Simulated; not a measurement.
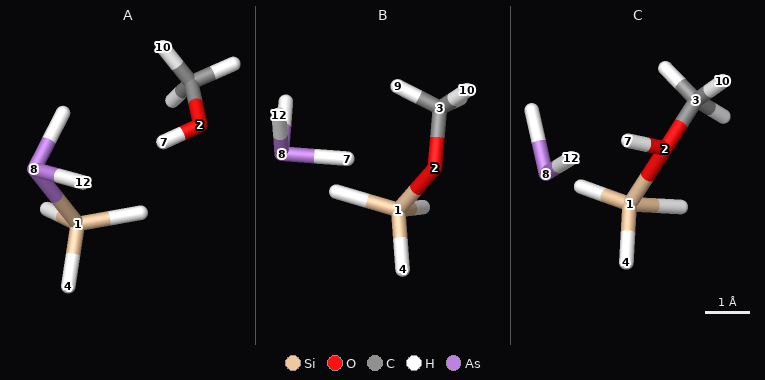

Three geometries of CH9AsOSi: a saddle point and the two minima that it joins, in shuffled order. The picture is a stick view, seen at a tilt. Sticks join atoms that are closer than about 1.2 times the sum of their covalent radii (a little more with hydrogen).

Stationary points at PBE0-D4/def2-TZVP, single-point energies with CCSD(T)/CBS, CCSD(T), wB97M-V (def2-TZVPP where no basis is named). The energies are electronic, without zero-point or thermal terms, and both ends are the minima reached downhill from the saddle, with any fragments still in contact. CCSD(T)/CBS stands for a frozen-core estimate: MP2 correlation extrapolated from def2-TZVPP and def2-QZVPP, CCSD(T) minus MP2 from the smaller set.

Q: Which frame is the transition state, what reaction does it lead through, and what barrier is to be expected?

A: Frame C is the saddle point. Counted by bonded pieces, B holds AsH₃ + CH₆OSi and A holds CH₄O + SiAsH₅. From B over the saddle to A, bonds form: As–Si (4.16 → 2.85 → 2.37 Å), H–O (2.82 → 1.06 → 0.96 Å). Bonds break: O–Si (1.64 → 1.81 → 3.95 Å), As–H (1.52 → 2.09 → 3.05 Å). The saddle has one imaginary mode, 403i cm⁻¹. With CCSD(T)/CBS the barrier is 1.85 eV from B and 1.29 eV from A, and A lies 0.57 eV above B.

| level | barrier from B (eV) | barrier from A (eV) | A less B (eV) |
| --- | --- | --- | --- |
| CCSD(T)/CBS | 1.85 | 1.29 | 0.57 |
| CCSD(T) | 1.93 | 1.34 | 0.59 |
| wB97M-V | 1.84 | 1.25 | 0.59 |

Against CCSD(T)/CBS, wB97M-V comes closest on the barrier from B (−0.02 eV) and CCSD(T) misses most (+0.07 eV).

Limits of the set-up: the start holds two separate molecules, 2.8 Å apart at their closest, whose relative position is a soft coordinate.

Wall times with 13 atoms in the input, where recorded: wB97M-V/def2-TZVPP (3 runs), 6 to 6.5 s each; PBE0-D4/def2-TZVP vibrational analysis (3 runs), 1.9 to 2.1 min each; CCSD(T)/def2-TZVPP (3 runs), 3 to 3.2 min each. They ran on 8 threads of Arm Neoverse V2. Launch command: `dft run in.yaml --threads 8 --pin off --events-out ev --progress --plain --max-ram 19148MiB`. This isn't a like-for-like benchmark. The hosts were shared, so the times are rough. The program was a development build.
